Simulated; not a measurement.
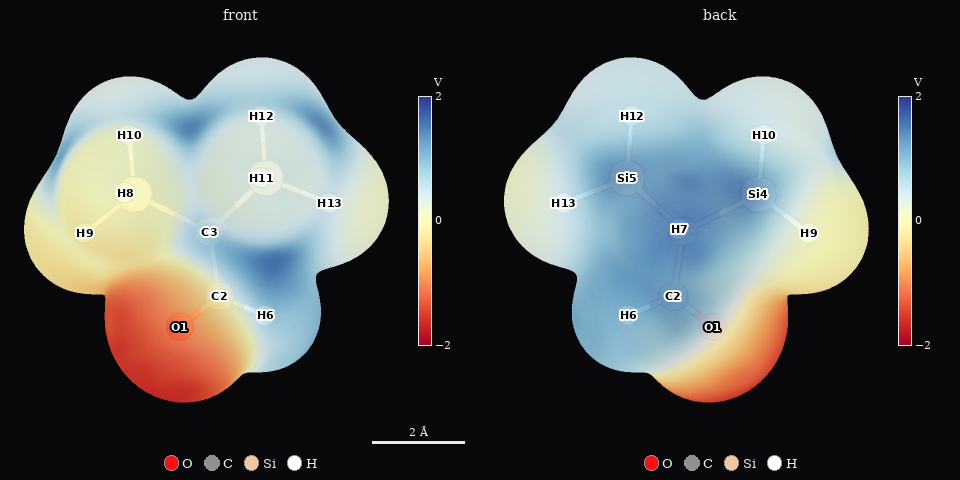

C₂H₈OSi₂. The molecular electrostatic potential painted on the density surface at 0.002 e/bohr³, seen from the front and from behind; red is negative and blue positive.

Theory: SCF B3LYP, Gaussian basis.

The calculation's input:

```
crystal:
  periodic: [false, false, false]
  atoms:
    - { symbol: O, position_ang: [-2.1407, -0.5509, 1.1916] }
    - { symbol: C, position_ang: [-1.3944, 0.399, 0.9731] }
    - { symbol: C, position_ang: [-0.0054, 0.2185, 0.4876] }
    - { symbol: Si, position_ang: [0.6529, -1.5097, 0.1865] }
    - { symbol: Si, position_ang: [0.3423, 1.0989, -1.1155] }
    - { symbol: H, position_ang: [-1.6925, 1.4623, 1.1757] }
    - { symbol: H, position_ang: [0.6881, 0.6542, 1.2866] }
    - { symbol: H, position_ang: [-0.1516, -2.1636, -0.9024] }
    - { symbol: H, position_ang: [0.4825, -2.3122, 1.473] }
    - { symbol: H, position_ang: [2.0185, -1.5454, -0.1648] }
    - { symbol: H, position_ang: [-0.4829, 0.5624, -2.1922] }
    - { symbol: H, position_ang: [1.7982, 1.0966, -1.4477] }
    - { symbol: H, position_ang: [-0.0945, 2.5553, -0.9367] }
basis:
  gaussian:
    orbitals: def2-SVPD
hamiltonian:
  xc: b3lyp
  dispersion: d3bj
output:
  orbitals: {}
```

Command:

```sh
python c2h8osi2_energy.py --basis-set def2-SVPD
```

Q: Where is the surface potential most negative and most positive?

A: The most negative region (about −1.6 V, or −37 kcal/mol for a unit charge) lies over O1, the most positive (about +1.5 V, or +35 kcal/mol for a unit charge) over C2, Si4, Si5 and H7. O1 is a likely acceptor of a hydrogen bond.

The run behind this (13 atoms in its input) took 10 s of wall time on one thread of Arm Neoverse V1. The host was shared, and the program was a development build.
